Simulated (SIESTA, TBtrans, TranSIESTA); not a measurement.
# Green-function transport: Ag(111) with the stacking steps -, part 2 of 3

A study of how the conductance of Ag(111) with the stacking steps - changes with the level of theory. The current runs along the third cell vector; the first and last atoms are layers of the leads.

SIESTA 5.4.2, TranSIESTA 5.4.2 and TBtrans 5.4.2; PBE, numerical atomic orbitals (DZP), PseudoDojo norm-conserving files converted to PSML; other levels are named step by step (the session's first sound run).

So far. Step 2 (One principal layer of the lead): SIESTA lists orbital radii in bohr. The longest on the lead's atoms, 6.90 bohr, is 3.65 Å, so two such orbitals overlap up to 7.30 Å; the nearest atoms of layers two apart are 9.73 Å apart. The projectors of the pseudopotentials let the Hamiltonian reach a little farther than the overlap. Step 3 (The junction at zero bias, case PBE, DZP): The open region is not held to a fixed charge; it ends 2.7e-4 electron under neutrality, which is small.

## (4) Transmission at zero bias, case PBE, DZP

This step: PBE, numerical atomic orbitals (DZP), PseudoDojo norm-conserving files converted to PSML; open system by non-equilibrium Green functions (TBtrans 5.4.2).

With the Hamiltonian fixed, the transmission follows on an energy grid along the real axis; no further self-consistency is needed.

TBT.fdf reads:

```
TS.Voltage 0 eV
%block TBT.k
  18 0 0 0.0
  0 18 0 0.0
  0 0 1 0.0
%endblock TBT.k
%block TBT.Contour.line
  from -1.02 eV to 1.02 eV
  delta 0.04 eV
  method mid-rule
%endblock TBT.Contour.line
TBT.T.Bulk true
TBT.DOS.Gf true
TBT.T.Eig 0
TBT.Elecs.Eta 0.0001 eV
%include DEV.fdf
```

On the command line:

```console
> OMP_NUM_THREADS=1 mpirun -n 4 tbtrans TBT.fdf > dzp.tbt0.out
```

What it wrote:

```text
[set-up: chosen lines alone; mixer, timer, moment and ruler lines and repeats of a warning are left out throughout]
                           *  WELCOME TO TBtrans  *
reinit: Reading from file TBT.fdf
reinit: System Label: DEV
tbt: Number of transport k-points = 164
tbt: Electronic temperature (reference)             =  300.0000 K
tbt: No applied bias
tbt:           >> Electrodes <<
tbt: >> Left
tbt:   Chemical shift                               =    0.000000 eV
tbt:   Electronic temperature                       =  300.000000 K
tbt:   Electrode self-energy imaginary Eta          =  0.1000E-03 eV
tbt: >> Right
tbt:   Chemical shift                               =    0.000000 eV
tbt:   Electronic temperature                       =  300.000000 K
tbt:   Electrode self-energy imaginary Eta          =  0.1000E-03 eV
ts:              >> TBtrans contour <<
 Left principal cell is perfect!
 Right principal cell is perfect!
Region (8): [A]-device
  [ 4 -- 11 ]
  [ 1 -- 3 ]
  [ 4 -- 6 ]
  [ 12 -- 14 ]
  [ 9 -- 11 ]
Region (5): [TRI] device region
tbt: [memory] sum of electrode and sparse: 4.683 MB
tbt: Estimated file size of DEV.TBT.nc: 8.592 MB
[...]
Currents (ensure entire Fermi function window):
Left -> Right, V [V] / I [A]:  0.00000     V /  0.00000     A
Left -> Right, V [V] / P [W]:  0.00000     V /  0.00000     W
```

Run time: 43 s. Hardware: 4 MPI ranks of Arm Neoverse V2, shared host; peak memory 0.24 GiB.

This step gave:

* transmission at the Fermi level: 0.7874
* open channels of the lead: 0.8053
* conductance: 0.7929 G₀
* conductance per area: 8.24e14 S/m²

One spin. Table of transmission by energy, zero at the Fermi level:

| energy (eV) | transmission |
| --- | --- |
| -1.000 | 0.650 |
| -0.880 | 0.656 |
| -0.760 | 0.662 |
| -0.640 | 0.666 |
| -0.520 | 0.703 |
| -0.400 | 0.755 |
| -0.280 | 0.780 |
| -0.160 | 0.791 |
| -0.040 | 0.802 |
| 0.000 | 0.787 |
| 0.040 | 0.790 |
| 0.160 | 0.796 |
| 0.280 | 0.800 |
| 0.400 | 0.801 |
| 0.520 | 0.795 |
| 0.640 | 0.836 |
| 0.760 | 0.878 |
| 0.880 | 0.879 |
| 1.000 | 0.879 |

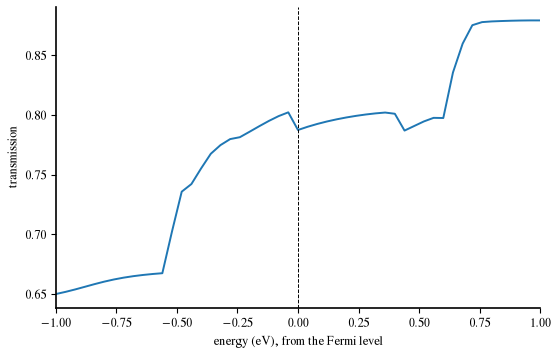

Transmission against energy.

At the mean Fermi level; k in fractions of b1, b2. Transmission by k, the first 40 of 164 rows:

| k1 | k2 | weight | t |
| --- | --- | --- | --- |
| -0.4444 | 2.16e-17 | 0.006173 | 0.9994 |
| -0.3889 | 2.33e-17 | 0.006173 | 0.9999 |
| -0.3333 | 1.79e-17 | 0.006173 | 0.9999 |
| -0.2778 | 2.32e-17 | 0.006173 | 0.9999 |
| -0.2222 | 1.08e-17 | 0.006173 | 0.9999 |
| -0.1667 | 8.97e-18 | 0.006173 | 0.9999 |
| -0.1111 | 5.39e-18 | 0.006173 | 0.9998 |
| -0.05556 | 2.70e-18 | 0.006173 | 2.58e-6 |
| 0 | 0 | 0.003086 | 1.88e-9 |
| 0.5 | -1.28e-17 | 0.003086 | 0.214 |
| -0.4444 | 0.05556 | 0.006173 | 0.7139 |
| -0.3889 | 0.05556 | 0.006173 | 0.9999 |
| -0.3333 | 0.05556 | 0.006173 | 0.9999 |
| -0.2778 | 0.05556 | 0.006173 | 0.9999 |
| -0.2222 | 0.05556 | 0.006173 | 0.9998 |
| -0.1667 | 0.05556 | 0.006173 | 0.9999 |
| -0.1111 | 0.05556 | 0.006173 | 0.9999 |
| -0.05556 | 0.05556 | 0.006173 | 0.9995 |
| 0 | 0.05556 | 0.006173 | 2.58e-6 |
| 0.05556 | 0.05556 | 0.006173 | 2.58e-6 |
| 0.1111 | 0.05556 | 0.006173 | 0.9995 |
| 0.1667 | 0.05556 | 0.006173 | 0.9999 |
| 0.2222 | 0.05556 | 0.006173 | 0.9999 |
| 0.2778 | 0.05556 | 0.006173 | 0.9998 |
| 0.3333 | 0.05556 | 0.006173 | 0.9999 |
| 0.3889 | 0.05556 | 0.006173 | 0.9999 |
| 0.4444 | 0.05556 | 0.006173 | 0.9999 |
| 0.5 | 0.05556 | 0.006173 | 0.7136 |
| -0.4444 | 0.1111 | 0.006173 | 4.03e-14 |
| -0.3889 | 0.1111 | 0.006173 | 0.9963 |
| -0.3333 | 0.1111 | 0.006173 | 0.9999 |
| -0.2778 | 0.1111 | 0.006173 | 0.9999 |
| -0.2222 | 0.1111 | 0.006173 | 0.9998 |
| -0.1667 | 0.1111 | 0.006173 | 0.9998 |
| -0.1111 | 0.1111 | 0.006173 | 0.9999 |
| -0.05556 | 0.1111 | 0.006173 | 0.9999 |
| 0 | 0.1111 | 0.006173 | 0.9998 |
| 0.05556 | 0.1111 | 0.006173 | 0.9995 |
| 0.1111 | 0.1111 | 0.006173 | 0.9998 |
| 0.1667 | 0.1111 | 0.006173 | 0.9999 |

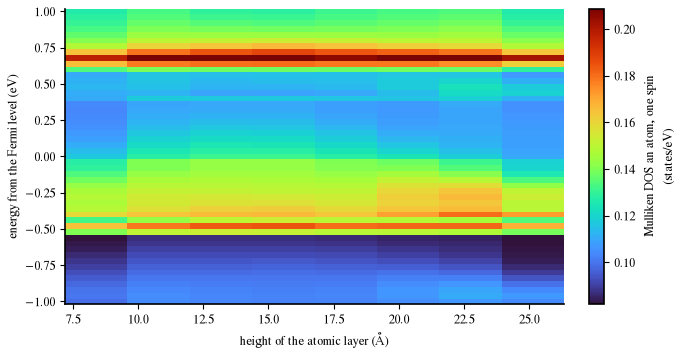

Mulliken DOS an atom, one spin over height of the atomic layer and energy from the Fermi level.

One spin. Table of open channels of the lead by energy, zero at the Fermi level:

| energy (eV) | open channels of the lead |
| --- | --- |
| -1.000 | 0.670 |
| -0.800 | 0.670 |
| -0.600 | 0.670 |
| -0.400 | 0.781 |
| -0.200 | 0.824 |
| 0.000 | 0.805 |
| 0.200 | 0.805 |
| 0.400 | 0.805 |
| 0.600 | 0.805 |
| 0.800 | 0.879 |
| 1.000 | 0.879 |

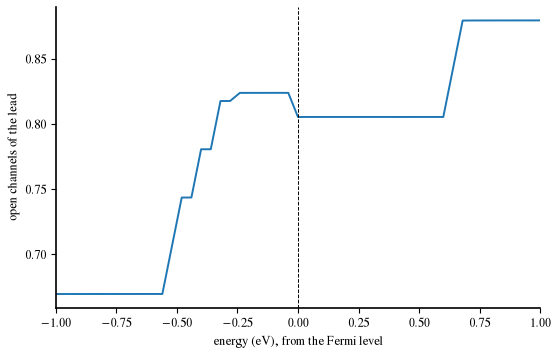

Open channels of the lead against energy.

The density of states, device has structure finer than the step of the table below, so its rows give means over 0.1 eV, whole bins alone (the curve runs from -1 to 1 eV). Peaks (eV: height): -0.48: 1.42, -0.40: 1.34, 0.68: 1.65.

One spin; device region. The density of states, device by energy, zero at the Fermi level; means over each step:

| energy (eV) | density of states, device (states/eV) |
| --- | --- |
| -0.9 | 0.820 |
| -0.8 | 0.772 |
| -0.7 | 0.724 |
| -0.6 | 0.716 |
| -0.5 | 1.19 |
| -0.4 | 1.28 |
| -0.3 | 1.24 |
| -0.2 | 1.19 |
| -0.1 | 1.11 |
| 0.0 | 1.01 |
| 0.1 | 0.931 |
| 0.2 | 0.893 |
| 0.3 | 0.870 |
| 0.4 | 0.901 |
| 0.5 | 0.917 |
| 0.6 | 1.14 |
| 0.7 | 1.48 |
| 0.8 | 1.20 |
| 0.9 | 1.09 |

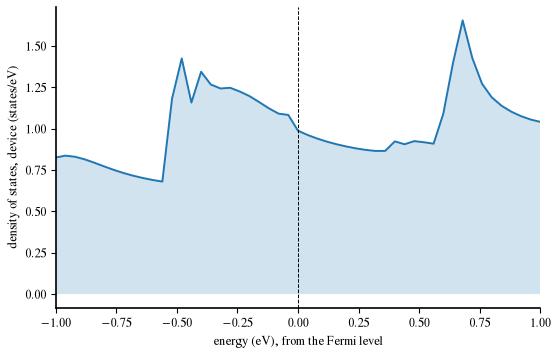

Density of states, device against energy.

The conductance is 0.793 G0. By hand: With G0 = 2e²/h = 77.48 µS, G = 0.793 × 77.48 µS = 61.4 µS, a resistance of 16.3 kΩ a cell. Per area that is a resistance of 0.00121 Ω µm².

## (5) Self-consistent junction, 0 V, case periodic cell

This step: PBE, numerical atomic orbitals (DZP), PseudoDojo norm-conserving files converted to PSML; periodic run of the junction (SIESTA 5.4.2).

Changed here: periodic cell. A periodic run needs no contour and no self-energies in its cycle; at zero bias it agrees with the open one where the leads screen well.

DEV.fdf reads:

```
SystemLabel DEV
NumberOfAtoms 14
NumberOfSpecies 1
%block ChemicalSpeciesLabel
  1 47 Ag
%endblock ChemicalSpeciesLabel
LatticeConstant 1.0 Ang
%block LatticeVectors
  2.934493 0.000000 0.000000
  1.467247 2.541346 0.000000
  0.000000 0.000000 33.544051
%endblock LatticeVectors
AtomicCoordinatesFormat Ang
%block AtomicCoordinatesAndAtomicSpecies
  0.000000 0.000000 1.198002 1
  1.467247 0.847115 3.594005 1
  2.934493 1.694230 5.990009 1
  0.000000 0.000000 8.386013 1
  1.467247 0.847115 10.782016 1
  2.934493 1.694230 13.178020 1
  1.467247 0.847115 15.574024 1
  2.934493 1.694230 17.970027 1
  0.000000 0.000000 20.366031 1
  1.467247 0.847115 22.762034 1
  2.934493 1.694230 25.158038 1
  0.000000 0.000000 27.554042 1
  1.467247 0.847115 29.950045 1
  2.934493 1.694230 32.346049 1
%endblock AtomicCoordinatesAndAtomicSpecies
XC.Functional GGA
XC.Authors PBE
PAO.BasisSize DZP
PAO.EnergyShift 0.01 Ry
PAO.SplitNorm 0.15
Mesh.Cutoff 300 Ry
ElectronicTemperature 300 K
Spin non-polarized
MaxSCFIterations 200
SCF.MustConverge true
SCF.DM.Tolerance 0.0001
SCF.H.Tolerance 0.001 eV
SCF.Mixer.Method Pulay
SCF.Mixer.Weight 0.05
SCF.Mixer.History 10
WriteMullikenPop 1
%block kgrid.MonkhorstPack
  10 0 0 0.0
  0 10 0 0.0
  0 0 2 0.0
%endblock kgrid.MonkhorstPack
%block TS.Elecs
  Left
  Right
%endblock TS.Elecs
%block TS.Elec.Left
  HS ELEC.TSHS
  DM-init bulk
  chemical-potential Left
  semi-inf-direction -A3
  electrode-position 1
  bulk true
  Eta 0.0001 eV
  Out-of-core true
  tbt.Out-of-core false
%endblock TS.Elec.Left
%block TS.Elec.Right
  HS ELEC.TSHS
  DM-init bulk
  chemical-potential Right
  semi-inf-direction +A3
  electrode-position end -1
  bulk true
  Eta 0.0001 eV
  Out-of-core true
  tbt.Out-of-core false
%endblock TS.Elec.Right
%block TS.ChemPots
  Left
  Right
%endblock TS.ChemPots
%block TS.ChemPot.Left
  mu V/2
  contour.eq
    begin
      C-Left
      T-Left
    end
%endblock TS.ChemPot.Left
%block TS.Contour.C-Left
  part circle
  from -110.0 eV + V/2 to -10 kT + V/2
  points 40
  method g-legendre
%endblock TS.Contour.C-Left
%block TS.Contour.T-Left
  part tail
  from prev to inf
  points 10
  method g-fermi
%endblock TS.Contour.T-Left
%block TS.ChemPot.Right
  mu -V/2
  contour.eq
    begin
      C-Right
      T-Right
    end
%endblock TS.ChemPot.Right
%block TS.Contour.C-Right
  part circle
  from -110.0 eV - V/2 to -10 kT - V/2
  points 40
  method g-legendre
%endblock TS.Contour.C-Right
%block TS.Contour.T-Right
  part tail
  from prev to inf
  points 10
  method g-fermi
%endblock TS.Contour.T-Right
TS.Elecs.Neglect.Principal true
TS.Contours.Eq.Pole 2.5 eV
%block TS.Contours.nEq
  neq
%endblock TS.Contours.nEq
%block TS.Contour.nEq.neq
  part line
  from -|V|/2 - 5 kT to |V|/2 + 5 kT
  delta 0.02 eV
  method mid-rule
%endblock TS.Contour.nEq.neq
Diag.ParallelOverK true
SaveElectrostaticPotential true
DM.UseSaveDM true
SolutionMethod diagon
TS.HS.Save true
```

On the command line:

```console
> OMP_NUM_THREADS=1 mpirun -n 4 siesta DEV.fdf > periodic.scf0.out
```

What it wrote:

```text
[...]
initatomlists: Number of atoms, orbitals, and projectors:     14   266   252
siesta: k-grid: Number of k-points = 116
Attempting to read DM from file... Failed...
InitMesh: MESH = 30 x 30 x 360 = 324000
[...]
iscf     Eharris(eV)        E_KS(eV)     FreeEng(eV)     dDmax    Ef(eV) dHmax(eV)
[...]
scf:   14   -59039.817004   -59039.816863   -59039.825521  0.000579 -2.138295  0.151861
   scf:   15   -59039.817397   -59039.817332   -59039.826009  0.001437 -2.137605  0.031067
   scf:   16   -59039.817347   -59039.817345   -59039.826022  0.000185 -2.137648  0.000842
   scf:   17   -59039.817345   -59039.817345   -59039.826022  0.000012 -2.137645  0.000942
[...]
SCF Convergence by DM+H criterion
max |DM_out - DM_in|         :     0.0000122168
max |H_out - H_in|      (eV) :     0.0009420131
SCF cycle converged after 17 iterations
siesta:         Total =  -59039.817345
siesta:         Fermi =      -2.137645
Job completed
```

Wall time 42 s (4 MPI ranks); peak memory 0.93 GiB.

Counted from each run's Fermi level, the end layer's on-site energies lie 0.010 eV from those of the bulk electrode, a small step on average.

## (6) T(E) at 0 V, case periodic cell

This step: PBE, numerical atomic orbitals (DZP), PseudoDojo norm-conserving files converted to PSML; Hamiltonian of the periodic cell between leads' self-energies (TBtrans 5.4.2).

TBT.fdf, as its differences from that of step 4:

```diff
@@ -1,2 +1,3 @@
 TS.Voltage 0 eV
+TBT.HS DEV.TSHS
 %block TBT.k
```

On the command line:

```console
> OMP_NUM_THREADS=1 mpirun -n 4 tbtrans TBT.fdf > periodic.tbt0.out
```

What it wrote:

```text
[set-up: chosen lines alone; mixer, timer, moment and ruler lines and repeats of a warning are left out throughout]
                           *  WELCOME TO TBtrans  *
reinit: Reading from file TBT.fdf
reinit: System Label: DEV
tbt: Number of transport k-points = 164
tbt: Electronic temperature (reference)             =  300.0000 K
tbt: No applied bias
tbt:           >> Electrodes <<
tbt: >> Left
tbt:   Chemical shift                               =    0.000000 eV
tbt:   Electronic temperature                       =  300.000000 K
[...]
tbt:   Chemical shift                               =    0.000000 eV
tbt:   Electronic temperature                       =  300.000000 K
tbt:   Electrode self-energy imaginary Eta          =  0.1000E-03 eV
ts:              >> TBtrans contour <<
 Left principal cell is perfect!
 Right principal cell is perfect!
Region (8): [A]-device
  [ 4 -- 11 ]
  [ 1 -- 3 ]
  [ 4 -- 6 ]
  [ 12 -- 14 ]
  [ 9 -- 11 ]
Region (5): [TRI] device region
tbt: [memory] sum of electrode and sparse: 4.683 MB
tbt: Estimated file size of DEV.TBT.nc: 8.592 MB
[...]
Currents (ensure entire Fermi function window):
Left -> Right, V [V] / I [A]:  0.00000     V /  0.00000     A
Left -> Right, V [V] / P [W]:  0.00000     V /  0.00000     W
```

The job ended after 43 s (4 MPI ranks; peak memory 0.24 GiB).

One spin. The transmission by energy, zero at the Fermi level:

| energy (eV) | transmission |
| --- | --- |
| -1.000 | 0.650 |
| -0.800 | 0.661 |
| -0.600 | 0.667 |
| -0.400 | 0.760 |
| -0.200 | 0.788 |
| 0.000 | 0.788 |
| 0.200 | 0.798 |
| 0.400 | 0.802 |
| 0.600 | 0.800 |
| 0.800 | 0.878 |
| 1.000 | 0.879 |

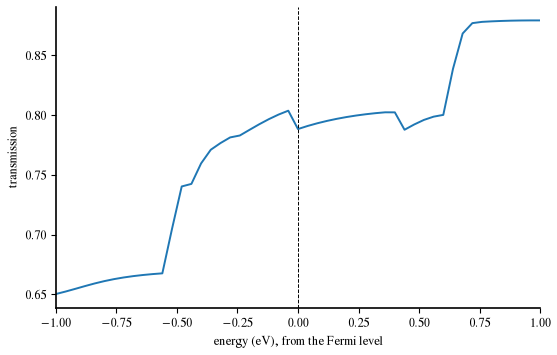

Transmission against energy.

The conductance is 0.794 G0, within 0.5 % of that of the case PBE, DZP. Per area that is a resistance of 0.00121 Ω µm².

## (7) Self-consistent junction, 0 V, case basis DZ

This step: PBE, numerical atomic orbitals (DZ), PseudoDojo norm-conserving files converted to PSML; open system by non-equilibrium Green functions (TranSIESTA 5.4.2).

Changed here: basis DZ. A smaller basis is cheaper as a rule and a larger one more complete; the conductance shows what that is worth. The electrode was run again at this level first.

DEV.fdf, as its differences from that of step 5:

```diff
@@ -31,3 +31,3 @@
 XC.Authors PBE
-PAO.BasisSize DZP
+PAO.BasisSize DZ
 PAO.EnergyShift 0.01 Ry
@@ -39,4 +39,6 @@
 SCF.MustConverge true
-SCF.DM.Tolerance 0.0001
-SCF.H.Tolerance 0.001 eV
+SCF.DM.Tolerance 0.002
+SCF.H.Tolerance 0.03 eV
+TS.SCF.DM.Tolerance 0.0001
+TS.SCF.H.Tolerance 2.205e-04 Ry
 SCF.Mixer.Method Pulay
@@ -134,3 +136,5 @@
 DM.UseSaveDM true
-SolutionMethod diagon
-TS.HS.Save true
+SolutionMethod transiesta
+TS.Voltage 0 eV
+TS.SCF.dQ.Converge false
+TS.Contours.nEq.Eta 0.005 eV
```

On the command line:

```console
> OMP_NUM_THREADS=1 mpirun -n 4 siesta DEV.fdf > dz.scf0.out
```

What it wrote:

```text
[...]
initatomlists: Number of atoms, orbitals, and projectors:     14   224   252
siesta: k-grid: Number of k-points = 116
ts: Voltage                                         =    0.0000 Volts
Attempting to read DM, EDM from TSDE file... Failed...
Attempting to read DM from file... Failed...
InitMesh: MESH = 30 x 30 x 360 = 324000
[...]
iscf     Eharris(eV)        E_KS(eV)     FreeEng(eV)     dDmax    Ef(eV) dHmax(eV)
[...]
ts-scf:   11   -67420.110902   -67420.114935   -67420.114935  0.001764 -1.998372  0.009513
[...]
ts-scf:   13   -67420.115858   -67420.114965   -67420.114965  0.000449 -1.998372  0.003303
ts-q:   152.208    57.204    -0.205    57.204    -0.206  0.480E-03
ts-scf:   14   -67420.114806   -67420.114906   -67420.114906  0.000072 -1.998372  0.000103
[...]
SCF Convergence by DM+H criterion
max |DM_out - DM_in|         :     0.0000720748
max |H_out - H_in|      (eV) :     0.0001030493
     Q(TS) - Q(dev)          :     0.0004803831
SCF cycle converged after 14 iterations
Total charge                  [Q]  :    266.00048
Excess charge                [dQ]  :  4.80383E-04
siesta:         Total =  -59020.353206
siesta:         Fermi =      -1.998372
Job completed
```

The job ended after 53 s (4 MPI ranks; peak memory 0.82 GiB).

The open region is not held to a fixed charge; it ends 4.8e-4 electron over neutrality, which is small.

## (8) T(E) at 0 V, case basis DZ

This step: PBE, numerical atomic orbitals (DZ), PseudoDojo norm-conserving files converted to PSML; open system by non-equilibrium Green functions (TBtrans 5.4.2).

TBT.fdf, as its differences from that of step 6:

```diff
@@ -1,3 +1,2 @@
 TS.Voltage 0 eV
-TBT.HS DEV.TSHS
 %block TBT.k
```

On the command line:

```console
> OMP_NUM_THREADS=1 mpirun -n 4 tbtrans TBT.fdf > dz.tbt0.out
```

What it wrote:

```text
[set-up: chosen lines alone; mixer, timer, moment and ruler lines and repeats of a warning are left out throughout]
                           *  WELCOME TO TBtrans  *
reinit: Reading from file TBT.fdf
reinit: System Label: DEV
tbt: Number of transport k-points = 164
tbt: Electronic temperature (reference)             =  300.0000 K
tbt: No applied bias
tbt:           >> Electrodes <<
tbt: >> Left
tbt:   Chemical shift                               =    0.000000 eV
tbt:   Electronic temperature                       =  300.000000 K
[...]
tbt:   Chemical shift                               =    0.000000 eV
tbt:   Electronic temperature                       =  300.000000 K
tbt:   Electrode self-energy imaginary Eta          =  0.1000E-03 eV
ts:              >> TBtrans contour <<
 Left principal cell is perfect!
 Right principal cell is perfect!
Region (8): [A]-device
  [ 4 -- 11 ]
  [ 1 -- 3 ]
  [ 4 -- 6 ]
  [ 12 -- 14 ]
  [ 9 -- 11 ]
Region (5): [TRI] device region
tbt: [memory] sum of electrode and sparse: 2.367 MB
tbt: Estimated file size of DEV.TBT.nc: 7.252 MB
[...]
Currents (ensure entire Fermi function window):
Left -> Right, V [V] / I [A]:  0.00000     V /  0.00000     A
Left -> Right, V [V] / P [W]:  0.00000     V /  0.00000     W
```

Wall time 27 s (4 MPI ranks); peak memory 0.23 GiB.

One spin. The transmission by energy, zero at the Fermi level:

| energy (eV) | transmission |
| --- | --- |
| -1.000 | 0.667 |
| -0.920 | 0.682 |
| -0.800 | 0.734 |
| -0.720 | 0.738 |
| -0.600 | 0.741 |
| -0.520 | 0.776 |
| -0.400 | 0.780 |
| -0.320 | 0.780 |
| -0.200 | 0.780 |
| -0.120 | 0.780 |
| 0.000 | 0.781 |
| 0.120 | 0.819 |
| 0.200 | 0.832 |
| 0.320 | 0.852 |
| 0.400 | 0.859 |
| 0.480 | 0.863 |
| 0.600 | 0.899 |
| 0.720 | 0.905 |
| 0.800 | 0.906 |
| 0.880 | 0.907 |
| 1.000 | 0.908 |

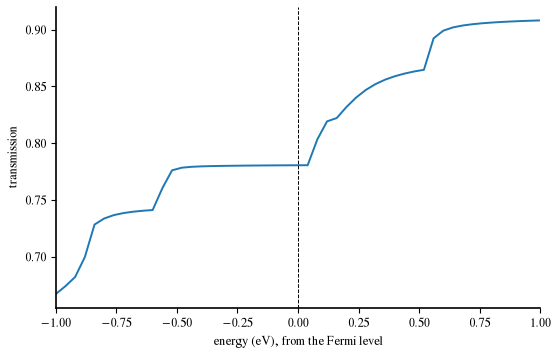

Transmission, plotted against energy.

The conductance is 0.783 G0, 1.2 % under that of the case PBE, DZP. Per area that is a resistance of 0.00123 Ω µm².

## (9) The junction at zero bias, case basis SZP

This step: PBE, numerical atomic orbitals (SZP), PseudoDojo norm-conserving files converted to PSML; open system by non-equilibrium Green functions (TranSIESTA 5.4.2).

Changed here: basis SZP. A smaller basis is cheaper as a rule and a larger one more complete; the conductance shows what that is worth. The electrode was run again at this level first.

DEV.fdf, as its differences from that of step 7:

```diff
@@ -31,3 +31,3 @@
 XC.Authors PBE
-PAO.BasisSize DZ
+PAO.BasisSize SZP
 PAO.EnergyShift 0.01 Ry
```

On the command line:

```console
> OMP_NUM_THREADS=1 mpirun -n 4 siesta DEV.fdf > szp.scf0.out
```

What it wrote:

```text
[...]
initatomlists: Number of atoms, orbitals, and projectors:     14   182   252
siesta: k-grid: Number of k-points = 116
ts: Voltage                                         =    0.0000 Volts
Attempting to read DM, EDM from TSDE file... Failed...
Attempting to read DM from file... Failed...
InitMesh: MESH = 30 x 30 x 360 = 324000
[...]
iscf     Eharris(eV)        E_KS(eV)     FreeEng(eV)     dDmax    Ef(eV) dHmax(eV)
[...]
ts-scf:    9   -67336.935560   -67336.928956   -67336.928956  0.000037 -3.318424  0.007703
[...]
ts-scf:   11   -67336.939830   -67336.932902   -67336.932902  0.000033 -3.318424  0.020300
ts-q:   151.606    56.605     0.395    56.605     0.395 -0.161E-03
ts-scf:   12   -67336.930982   -67336.932216   -67336.932216  0.000029 -3.318424  0.001335
[...]
SCF Convergence by DM+H criterion
max |DM_out - DM_in|         :     0.0000294650
max |H_out - H_in|      (eV) :     0.0013348588
     Q(TS) - Q(dev)          :    -0.0001612469
SCF cycle converged after 12 iterations
Total charge                  [Q]  :    265.99984
Excess charge                [dQ]  : -1.61247E-04
siesta:         Total =  -59036.229035
siesta:         Fermi =      -3.318424
Job completed
```

It took 42 s on 4 MPI ranks; peak memory 0.86 GiB.

The open region is not held to a fixed charge; it ends 1.6e-4 electron under neutrality, which is small.

(Part 2 of 3 ends here.)

[Logs are printed without paths, hosts, clocks, repeated set-up lines and the standing remarks that a program may print on its own settings, such as how far it seeks lower states.]

[Hosts, paths, dates, database ids (printed as entryN), source tags and the programs' standing remarks are cut or masked in the printed files.]

[The hand estimate by Mott's formula is printed only where it lies within 25 % of the full integral.]
